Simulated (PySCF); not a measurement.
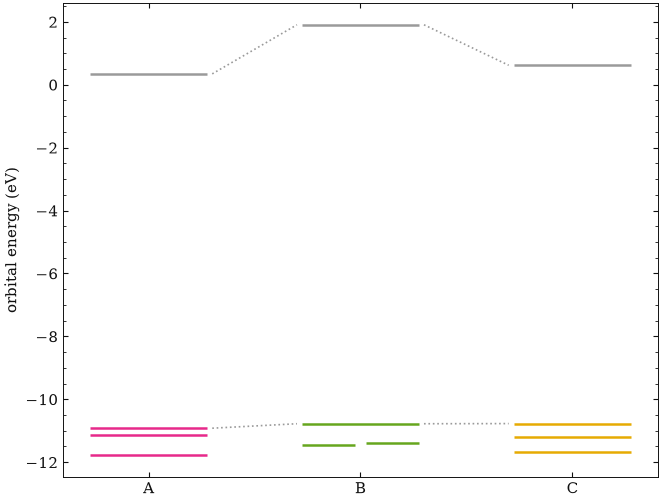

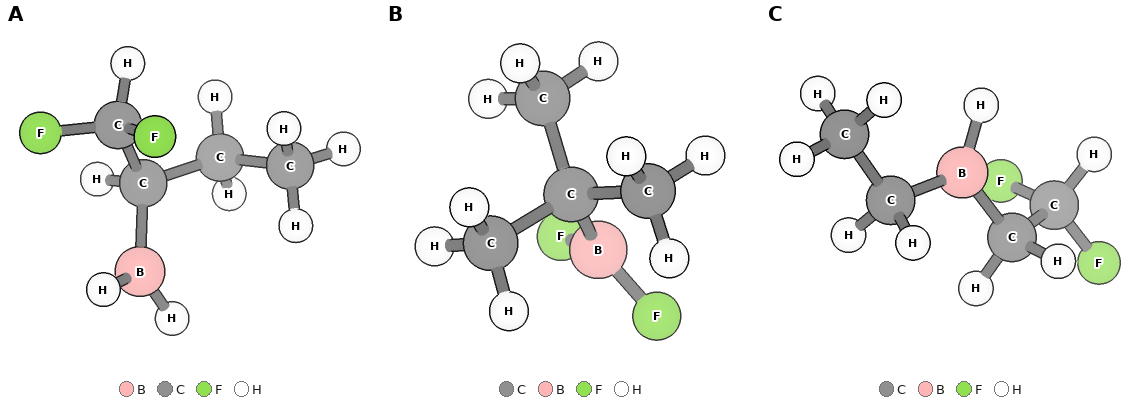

Related molecules: A is C₄H₉BF₂, SMILES B[C@H](CC)C(F)F; B is C₄H₉BF₂, SMILES CC(C)(C)B(F)F; C is C₄H₉BF₂, SMILES CCBCC(F)F. Frontier orbital energies, ωB97X-D/def2-SVPD, PySCF 2.14.0, at a GFN2-xTB geometry (no frequency check); drawn are at most three filled levels and, in grey, the LUMO with any level within 0.03 eV of it; dotted lines join the HOMOs and the LUMOs.

What does the change do to the frontier levels?

Answer. From A to B the HOMO rises by 0.14 eV and the LUMO rises by 1.56 eV, so the separation goes from 11.26 to 12.68 eV. From A to C the HOMO rises by 0.15 eV and the LUMO rises by 0.27 eV, so the separation goes from 11.26 to 11.39 eV.

Limits of at least one run: empty levels above zero depend strongly on the basis; one conformer of a flexible molecule; the tight-binding geometry is rougher than a DFT one and adds to the error.

Timing: 3 timed runs behind this (TDDFT wB97X-D/def2-SVPD; inputs of 16 atoms) needed 75 to 84 s of wall time each, on one thread of Arm Neoverse N1. The hosts were shared with other jobs.
